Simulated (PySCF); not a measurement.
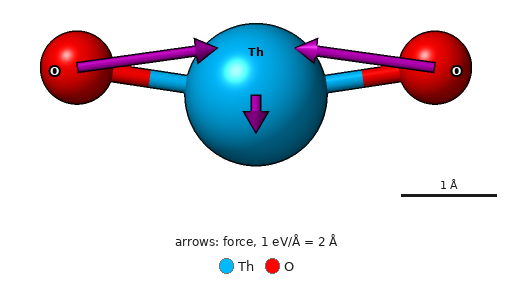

Starting geometry of ThO₂ with the computed forces as purple arrows. A ball-and-stick model, seen face on.

The start is a saddle point found before, displaced along its imaginary mode.

All numbers below come from RKS PBE0, Th Stuttgart RSC 1997 with ECP60, O def2-SVP; non-relativistic Hamiltonian with scalar-relativistic core potentials; density fitting (PySCF). Set-up: symmetry kept (C2v).

**What follows when this structure is relaxed?**

It isn't relaxed: the largest force vector, on O atoms, is 0.75 eV/Å. The final displacements follow the starting forces only in part (cosine between the two patterns 0.74). The energy falls by 7.45 kcal/mol in 9 geometry steps. Largest force component: 0.75 eV/Å at the start, 0.0046 eV/Å at the end. The Th atom moves most after the best rigid fit: 0.45 Å. Largest moves by element: Th 0.45 Å, O 0.35 Å. Some distances before and after: O–Th 1.907 → 1.889 Å. Among the angles between lasting bonds that change: O–Th–O 162.8° → 118.5°. Cost: 52 s on 2 threads of Intel(R) Xeon(R) Platinum 8375C CPU @ 2.90GHz (Ice Lake), on a shared host, peak memory 0.89 GiB.
